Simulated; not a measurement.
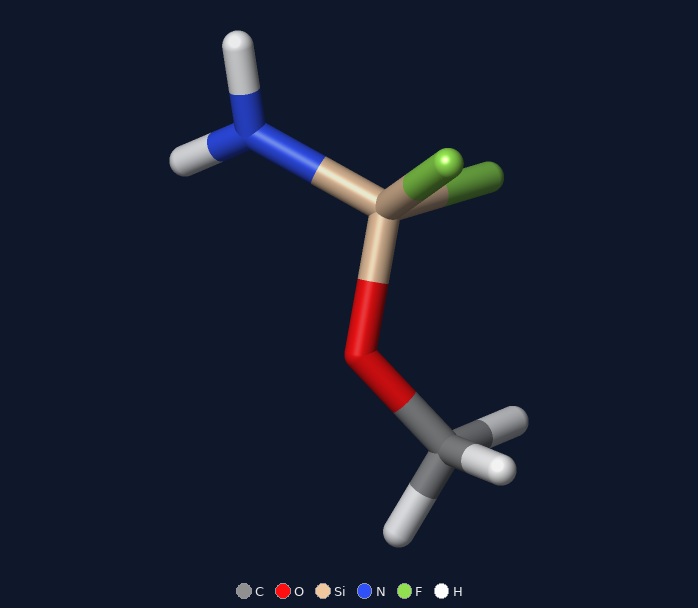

The structure as it stands in the input.

Input file:

```yaml
crystal:
  periodic: [false, false, false]
  atoms:
    - {symbol: C, position_ang: [0.018659, -0.659151, 1.808427]}
    - {symbol: O, position_ang: [0.230569, -0.683547, 0.411367]}
    - {symbol: Si, position_ang: [-0.318246, 0.389853, -0.656946]}
    - {symbol: N, position_ang: [0.573157, 0.250519, -2.067831]}
    - {symbol: F, position_ang: [-0.282362, 1.822051, 0.035996]}
    - {symbol: F, position_ang: [-1.847885, 0.189798, -1.021064]}
    - {symbol: H, position_ang: [0.781194, -1.282747, 2.276600]}
    - {symbol: H, position_ang: [-0.966399, -1.065195, 2.054129]}
    - {symbol: H, position_ang: [0.095605, 0.355481, 2.208650]}
    - {symbol: H, position_ang: [1.564901, 0.092983, -2.065763]}
    - {symbol: H, position_ang: [0.216208, 0.532957, -2.963063]}
basis:
  gaussian: {orbitals: "6-31G*"}
hamiltonian: {xc: {name: PBE}, dispersion: d3bjatm}
md: {timestep: 0.5 fs, n_steps: 50, ensemble: nvt_nose_hoover, temperature: 700, initial_velocities: maxwell_boltzmann, seed: 443}
```

Command:

```sh
dft run in.yaml --threads 4 --pin off --events-out ev --progress --plain --max-ram 10444MiB
```

What the program printed (its end):

```
mean field -17956.12308523 eV, -659.8753522849 hartree, gradient 2.2e-5 eV, S^2 0.000000; 1 other end points of the search recorded, 0 dependent functions left out
the calculation of the forces begins
reference -17956.12311938 eV, -659.8753535399 hartree; 29, 29 occupied and 75, 75 virtual orbitals, 1164 factors
md step    50: t =    25.00 fs  T =   287.6 K  F+E_penalty+E_count = -17956.32205632 eV  E_kin = 0.334578 eV  conserved = -17955.99685368 eV  (29 SCF iters)
Total energy: -17956.32209047 eV, -659.8826655924 hartree
Atom 0 at    -0.080198    -0.522973     1.886632 Å, force     1.468750    -2.747666    -2.198594 eV/Å
Atom 1 at     0.206723    -0.819786     0.373988 Å, force     0.247767     0.351501     2.100482 eV/Å
Atom 2 at    -0.297518     0.320761    -0.680026 Å, force     1.015374     2.545789    -0.460740 eV/Å
Atom 3 at     0.609280     0.370202    -2.199417 Å, force     0.514639    -0.756007     1.828442 eV/Å
Atom 4 at    -0.218246     1.838275     0.099589 Å, force    -0.059034    -1.920396    -0.853007 eV/Å
Atom 5 at    -1.872464     0.182756    -0.956631 Å, force    -0.231924    -0.053459    -0.380848 eV/Å
Atom 6 at     0.869564    -0.351516     2.427016 Å, force    -0.049598    -0.164627    -0.351711 eV/Å
Atom 7 at    -0.571686    -1.469241     2.206934 Å, force     0.146490     0.622364     0.156532 eV/Å
Atom 8 at    -0.681814     0.322469     1.949893 Å, force    -1.448575     1.730424     0.290242 eV/Å
Atom 9 at     1.629186     0.131833    -2.281666 Å, force    -1.392800     0.294689     0.218761 eV/Å
Atom 10 at     0.178026     0.628544    -3.071652 Å, force    -0.211089     0.097387    -0.349558 eV/Å
Dipole moment:     0.278806    -0.148300     0.005785 e Å
```

The calculation finished and met its thresholds.

Time and hardware: the calculation behind this (11 atoms in its input) took 53 s of wall time on 4 threads of Arm Neoverse V1. The host was shared, and the program was a development build.
